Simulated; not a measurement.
## Electronic structure of C5H11AlO (SMILES C[O][Al]1[CH2]CC[CH2]1) in real space

```yaml
atoms:
  - { symbol: C, position_ang: [0.9715, 4.4511, 1.0182] }
  - { symbol: C, position_ang: [-1.1093, 0.4565, 0.0806] }
  - { symbol: C, position_ang: [-1.0321, -0.4064, -1.2054] }
  - { symbol: C, position_ang: [0.4245, -0.5249, -1.7279] }
  - { symbol: C, position_ang: [1.0956, 0.8659, -1.8669] }
  - { symbol: Al, position_ang: [0.2911, 1.7829, -0.3201] }
  - { symbol: O, position_ang: [0.6828, 3.2343, 0.4274] }
  - { symbol: H, position_ang: [0.0670, 4.9174, 1.4534] }
  - { symbol: H, position_ang: [1.7078, 4.3345, 1.8356] }
  - { symbol: H, position_ang: [1.3986, 5.1661, 0.2894] }
  - { symbol: H, position_ang: [-0.8236, -0.1458, 0.9648] }
  - { symbol: H, position_ang: [-2.1264, 0.8295, 0.2808] }
  - { symbol: H, position_ang: [-1.4581, -1.4147, -1.0569] }
  - { symbol: H, position_ang: [-1.6451, 0.0676, -1.9955] }
  - { symbol: H, position_ang: [0.4355, -1.0898, -2.6771] }
  - { symbol: H, position_ang: [1.0021, -1.1340, -1.0067] }
  - { symbol: H, position_ang: [2.1946, 0.8041, -1.9120] }
  - { symbol: H, position_ang: [0.7763, 1.3535, -2.8085] }
```

Geometry: B3LYP/def2-SVP.

Method: isolated molecule in a Gaussian basis; Kohn-Sham density functional theory, functional PBE0.

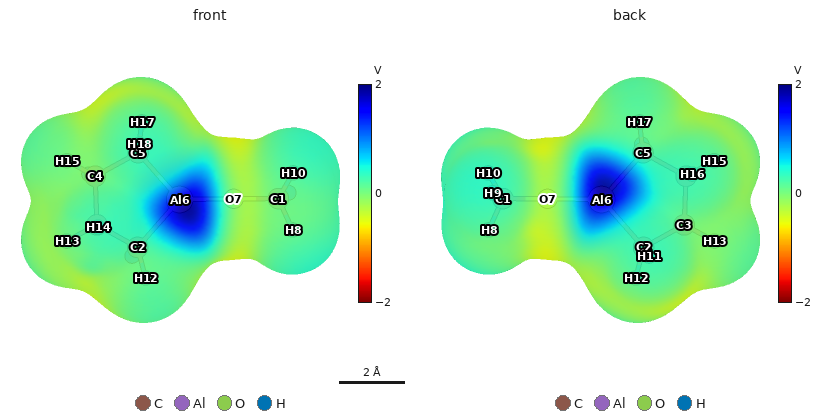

Figure 1. The electrostatic potential painted on the density surface at 0.001 e/bohr³, seen from the front and from behind; the colour scale runs from red (negative) to blue (positive).

Describe the electrostatic potential map.

The most negative region (about −0.5 V) lies over C1 and O7, the most positive (about +1.8 V) over Al6.

How polar is the molecule by this calculation?

Its dipole moment is 0.72 D.

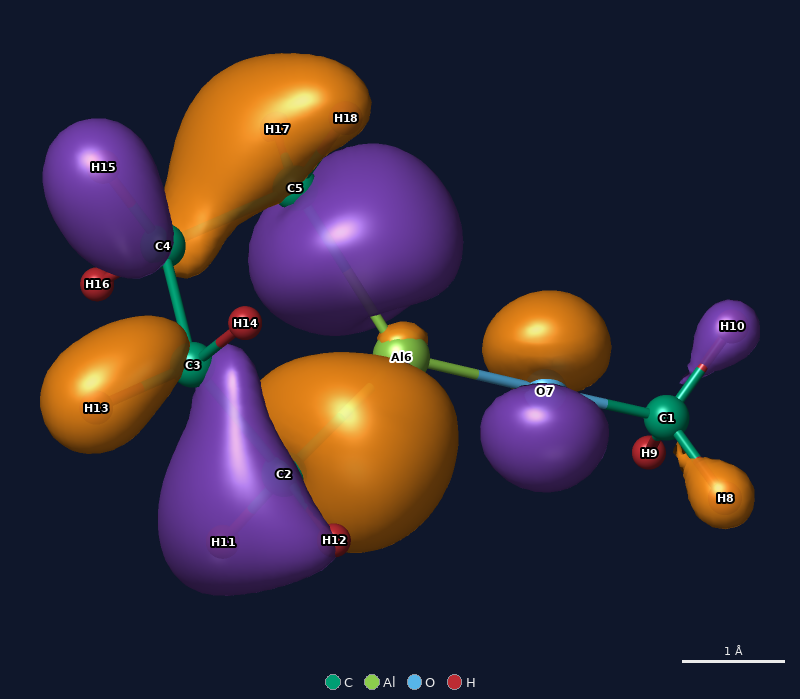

Figure 2. The HOMO at ±0.1 Å⁻³ᐟ² (orange and purple are the two phases), seen at a tilt.

What is the character of this orbital?

It lies mainly on C2 (about 25 %), C5 (about 25 %), Al6 (about 15 %) and O7 (about 10 %). Its energy is −6.67 eV.

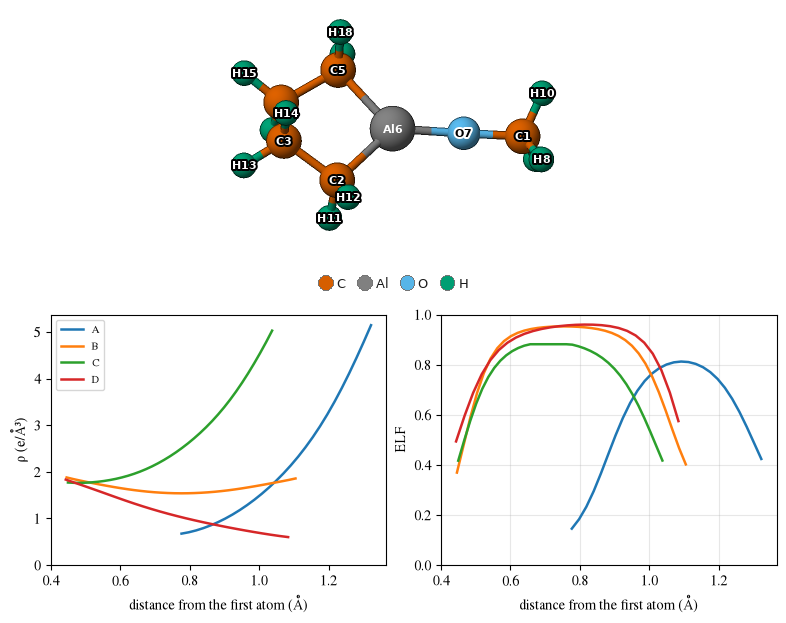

Figure 3. Total electron density and electron localisation function along straight lines between neighbouring atoms. The curves leave out the atomic cores. The structure is drawn too.

Which curve belongs to which contact (Al–O, C–Al, C–C and C–O)? The first atom named is at distance zero.

Curve A: Al–O (1.68 Å): ρ is about 0.79 e/Å³ halfway; the ELF peaks at about 0.80 in the valence shell of O, 0.6 Å from its nucleus, and is about 0.30 at the midpoint. Curve B: C–C (1.55 Å): ρ at the midpoint is about 1.5 e/Å³; the ELF peaks at about 0.95 between the atoms, as expected for a covalent bond. Curve C: C–O (1.38 Å): ρ is about 2.1 e/Å³ halfway, with its minimum of 1.8 e/Å³ about 0.5 Å from C; the ELF peaks at about 0.90 between the atoms; a polar covalent bond. Curve D: C–Al (1.97 Å): ρ at the midpoint is about 0.71 e/Å³; the ELF peaks at about 0.95 between the atoms: a shared but strongly polarised pair.

The run behind this (18 atoms in its input) took 7.5 s on 4 threads of Arm Neoverse V1. Launch command: `dft run input.yaml --threads 4 --pin off --max-ram 7830MiB --events-out events.jsonl --progress --plain --runs-dir runs`. The host was shared, so the time is rough. The program was a development build.
